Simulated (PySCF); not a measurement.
# SnCl2 (SMILES [Cl][Sn][Cl]): CCSD(T)/STO-6G

What is the vertical singlet–triplet gap of SnCl2 at CCSD(T)/STO-6G? Input form: a Python script.

The results are computed with PySCF 2.14.0.

16 further runs of the same task are left out: 6 that didn't finish, 10 set aside as unsound or not needed.

### Step 1. Starting point

SnCl2 has 3 atoms, charge 0, and is taken as a singlet. As SMILES, `[Cl][Sn][Cl]`. The shape comes from GFN2-xTB, which is rough for such elements, and wasn't checked as a minimum.

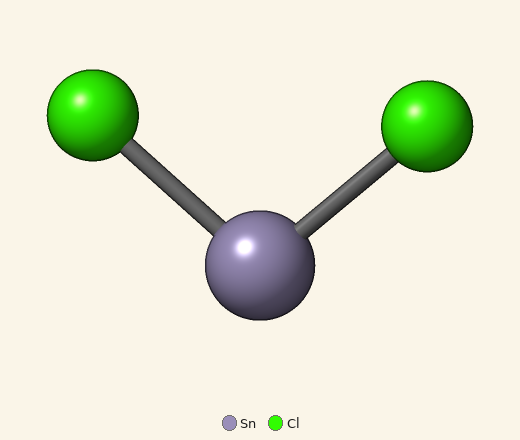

Viewed from a chosen angle; tin purple, chlorine green.

### Step 2. A single-point energy at CCSD(T)/STO-6G

File run.py:

```python
from pyscf import gto, scf, cc

molecule = gto.M(
    atom='Sn 0.004910 -0.007160 -1.023740; Cl 1.812600 -0.019020 0.521020; Cl -1.817510 0.026180 0.502720',
    verbose=3,
    spin=0,
    basis='sto-6g',
    max_memory=1860,
)

mf = scf.RHF(molecule)
mf.conv_tol = 1e-10
mf.kernel()
if not mf.converged:
    mf = mf.newton().run(mf.mo_coeff, mf.mo_occ)

mycc = cc.CCSD(mf, frozen=28)
mycc.kernel()
e_t = mycc.ccsd_t()
etot = mycc.e_tot + e_t
print('E(%s) = %.9f' % ('CCSD(T)', etot))
```

Started as:

```bash
OMP_NUM_THREADS=1 python run.py
```

Log:

```text
converged SCF energy = -6910.42379188662
E(CCSD) = -6910.468021936705  E_corr = -0.04423005008720084
CCSD(T) correction = -0.00178087255376222
E(CCSD(T)) = -6910.469802809
```

It took 3.6 s on 1 thread of Intel Xeon Platinum 8488C (Sapphire Rapids), shared host; peak memory 0.12 GiB.

### Step 3. The triplet

File input.py:

```python
from pyscf import gto, scf, cc

mol = gto.Mole()
mol.atom = 'Sn 0.004910 -0.007160 -1.023740; Cl 1.812600 -0.019020 0.521020; Cl -1.817510 0.026180 0.502720'
mol.basis = 'sto-6g'
mol.spin = 2
mol.max_memory = 1860
mol.charge = 0
mol.verbose = 3
mol.build()

calc0 = scf.UHF(mol)
calc0.conv_tol = 1e-10
calc0.kernel()
if not calc0.converged:
    calc0 = calc0.newton().run(calc0.mo_coeff, calc0.mo_occ)

mycc = cc.CCSD(calc0, frozen=28)
mycc.kernel()
e_t = mycc.ccsd_t()
etot = mycc.e_tot + e_t
print('Final energy', etot)
```

Started as:

```bash
OMP_NUM_THREADS=1 python input.py
```

Log:

```text
WARN: HOMO -0.336117001316866 >= LUMO -0.549266824678381

converged SCF energy = -6910.38868376135  <S^2> = 2.0049987  2S+1 = 3.0033306
E(UCCSD) = -6910.414453715327  E_corr = -0.02576995397237592
UCCSD(T) correction = -0.000801039764186894
Final energy -6910.415254755091
```

It took 3.9 s on 1 thread of Intel Xeon Platinum 8488C (Sapphire Rapids), shared host; peak memory 0.12 GiB.

### Step 4. What came out

At CCSD(T)/STO-6G, 28 core orbitals frozen:

| quantity | value |
| --- | --- |
| singlet: total energy | -6910.46980 Eh |
| singlet: dipole moment (Hartree–Fock density) | 3.52 D |
| singlet: HOMO energy (Hartree–Fock orbitals) | -6.97 eV |
| singlet: LUMO energy (Hartree–Fock orbitals) | 2.54 eV |
| singlet: HOMO–LUMO gap (Hartree–Fock orbitals) | 9.51 eV |
| singlet: correlation energy (28 core orbitals frozen) | -46.0 mEh |
| singlet: (T) correction | -1.78 mEh |
| singlet: T1 diagnostic | 0.010 |
| triplet: total energy | -6910.41525 Eh |
| triplet: dipole moment (Hartree–Fock density) | 5.88 D |
| triplet: HOMO energy (Hartree–Fock orbitals) (highest over α and β) | -5.98 eV |
| triplet: LUMO energy (Hartree–Fock orbitals) (lowest over α and β) | 1.65 eV |
| triplet: correlation energy (28 core orbitals frozen) | -26.6 mEh |
| triplet: (T) correction | -0.80 mEh |
| triplet: ⟨S²⟩ of the reference determinant | 2.005 |
| triplet: T1 diagnostic | 0.009 |
| vertical energy of the triplet above the singlet | 1.484 eV |

In words: At this shape the triplet lies 1.48 eV (34 kcal/mol) above the singlet. In a minimal basis such a difference can be off by several eV, whatever the method. The triples (singlet) make up 3.9 % of the correlation energy. Relativity is left out (singlet) although the molecule holds a heavy atom. The triples (triplet) make up 3.0 % of the correlation energy. Relativity is left out (triplet) although the molecule holds a heavy atom.
